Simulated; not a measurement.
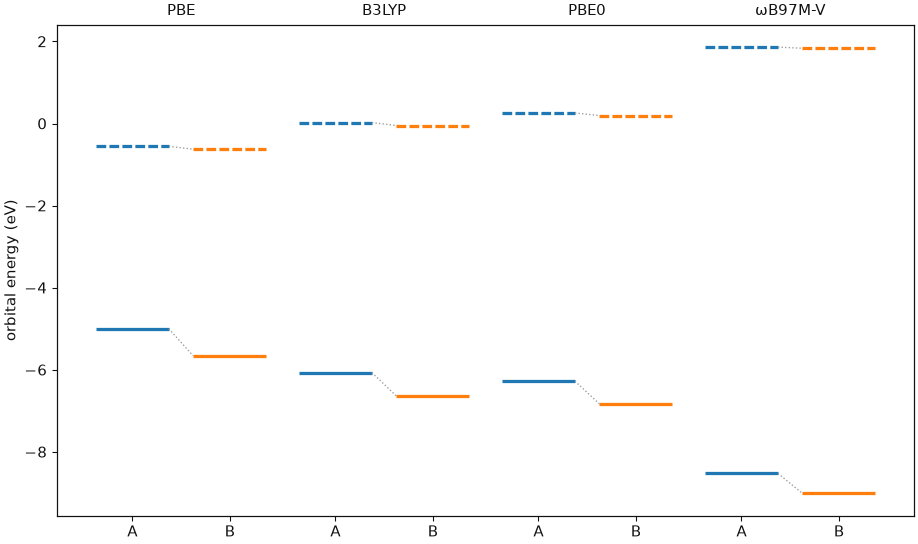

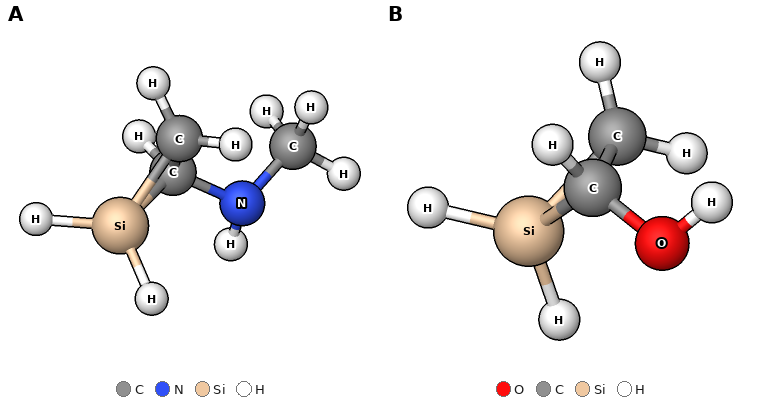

One change: A, C₃H₉NSi (SMILES CN[C@@H]1C[SiH2]1), becomes B, C₂H₆OSi (SMILES O[C@H]1C[SiH2]1). CH₄N (bound through N) on C is replaced by OH. HOMO (solid) and LUMO (dashed) computed in def2-TZVPP at PBE0-D4/def2-TZVP geometries, both minima by their frequencies, gas phase. Empty levels above zero depend strongly on the basis.

Question: What does the change do to HOMO and LUMO?

Answer: PBE: the HOMO falls by 0.66 eV, the LUMO falls by 0.07 eV, and the separation goes from 4.45 to 5.04 eV. B3LYP: the HOMO falls by 0.57 eV, the LUMO falls by 0.07 eV, and the separation goes from 6.09 to 6.59 eV. PBE0: the HOMO falls by 0.55 eV, the LUMO falls by 0.06 eV, and the separation goes from 6.53 to 7.02 eV. ωB97M-V: the HOMO falls by 0.48 eV, the LUMO falls by 0.03 eV, and the separation goes from 10.39 to 10.85 eV.

Question: Do the functionals agree on the effect?

Answer: They agree on the direction for both levels; the HOMO shift lies between −0.66 and −0.48 eV and the LUMO shift between −0.07 and −0.03 eV, while the separations themselves differ by up to 5.9 eV between functionals.

Caveats: one conformer of each flexible molecule.
